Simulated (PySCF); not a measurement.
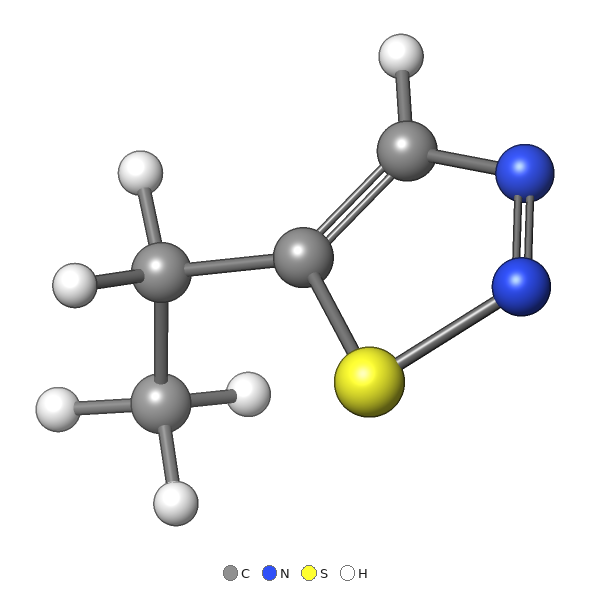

A ball-and-stick model of a molecule.

Computed geometry: GFN2-xTB optimisation. No frequency run is at hand to confirm it as a minimum.

> Which formula does it have?

C4H6N2S, 13 atoms: 4 carbon, 6 hydrogen, 2 nitrogen and 1 sulfur.

> Describe its rings.

Independent rings (smallest set): 1 of 5 members, 1 of them aromatic.

> What is its SMILES?

CCc1cnns1

More results for the same structure follow; atom numbers are the same in all pictures, views and colours differ.

## Geometry

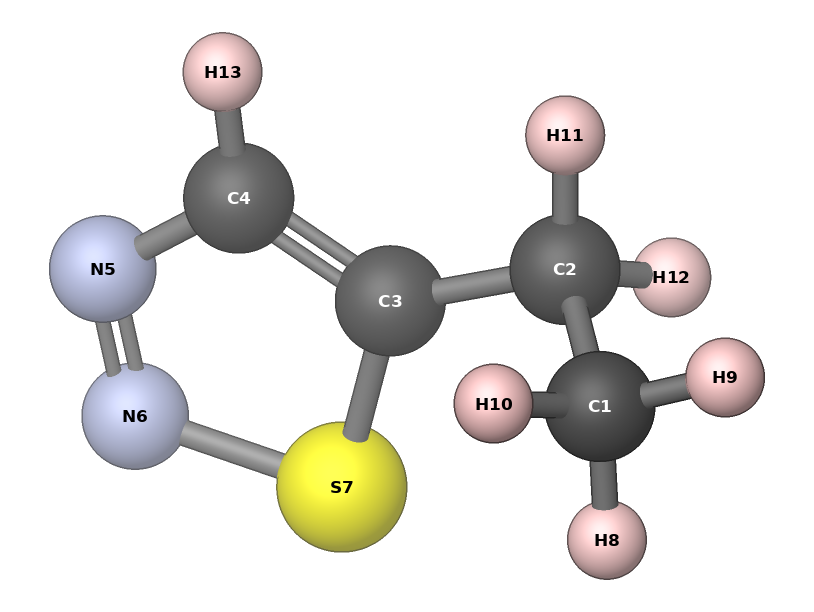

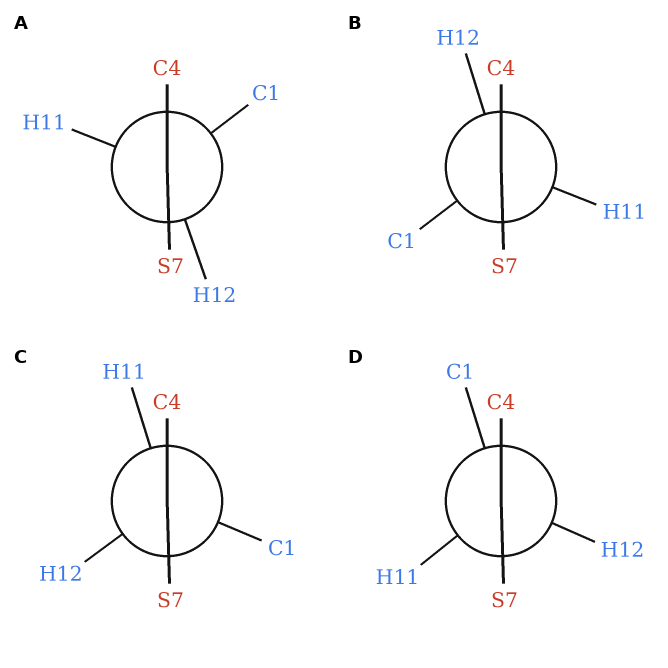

Distant atoms are faded towards the background colour. Bonds that would overlap in a projection are set slightly apart. No frequency run is at hand to confirm it as a minimum.

> Which Newman projection shows the view along C3–C2, with C3 in front?

C. The torsion angle S7–C3–C2–C1 is −66°, synclinal (gauche).

## Spin–spin coupling

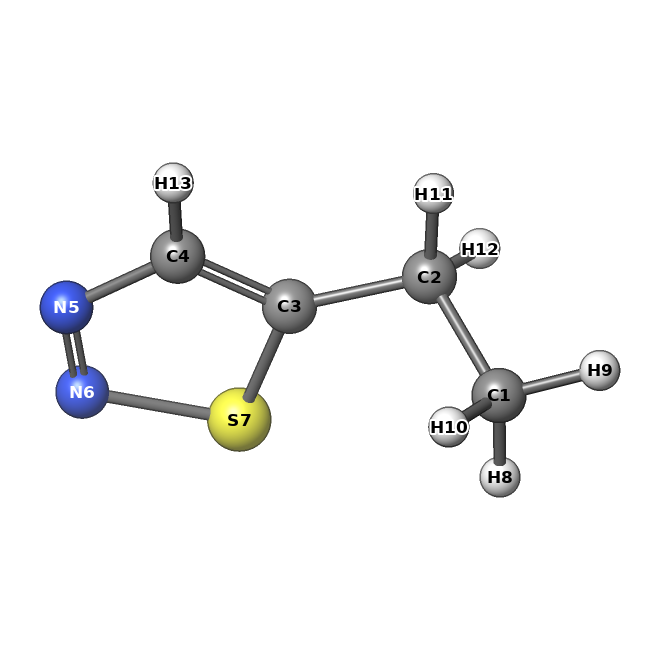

No frequency run is at hand to confirm it as a minimum. Properties computed with B3LYP/pcJ-1 indirect spin-spin coupling, non-relativistic, gas phase (PySCF 2.14.0). Isotopes: 13C, 1H, 15N, 33S.

Give the spin–spin coupling constants of these pairs, with the number of bonds between them: C4/N5, N5/N6, C3/N5, N5/H13, C2/N6, C2/N5, N6/H13.

| pair | bonds apart | J (Hz) |
| --- | --- | --- |
| C4, N5 | 1 | 5.4 |
| N5, N6 | 1 | −16.3 |
| C3, N5 | 2 | 1.7 |
| N5, H13 | 2 | −11.5 |
| C2, N6 | 3 | 1.3 |
| C2, N5 | 3 | −1.4 |
| N6, H13 | 3 | −4.5 |

## Dipole moment

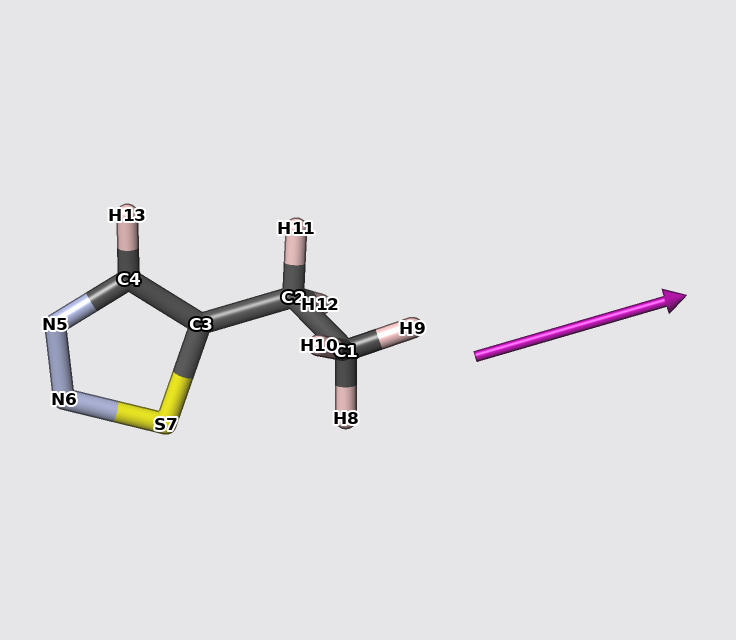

The arrow beside the molecule shows the direction of the dipole moment, from the negative to the positive end (its length means nothing). No frequency run is at hand to confirm it as a minimum. Method: B3LYP/pcJ-1, gas phase (PySCF 2.14.0).

> Estimate the dipole moment.

4.36 D; it points from the side of N6 to the side of H9 (the outermost atoms at the two ends).

## Quadrupole coupling

No frequency run is at hand to confirm it as a minimum. Electric field gradients from the ground-state density, B3LYP/pcJ-1 (PySCF 2.14.0), non-relativistic apart from any core potentials.

Give the largest field-gradient component, the quadrupole coupling constant and the asymmetry for 14N at N5 (Q = 20.44 mb), 14N at N6 (Q = 20.44 mb), 33S at S7 (Q = −67.81 mb), 2H at H8 (Q = 2.86 mb), 2H at H9 (Q = 2.86 mb), 2H at H10 (Q = 2.86 mb), 2H at H11 (Q = 2.86 mb).

```tsv
atom	V_zz (a.u.)	e²qQ/h (MHz)	η
N5	−1.163	−5.59	0.13
N6	−1.029	−4.94	0.45
S7	1.893	−30.2	0.41
H8	0.301	0.202	0.05
H9	0.304	0.205	0.03
H10	0.301	0.202	0.03
H11	0.290	0.195	0.04
```

The B3LYP/pcJ-1 indirect spin-spin coupling run behind this (13 atoms in its input) took 1.9 min of wall time on one thread (processor not recorded).
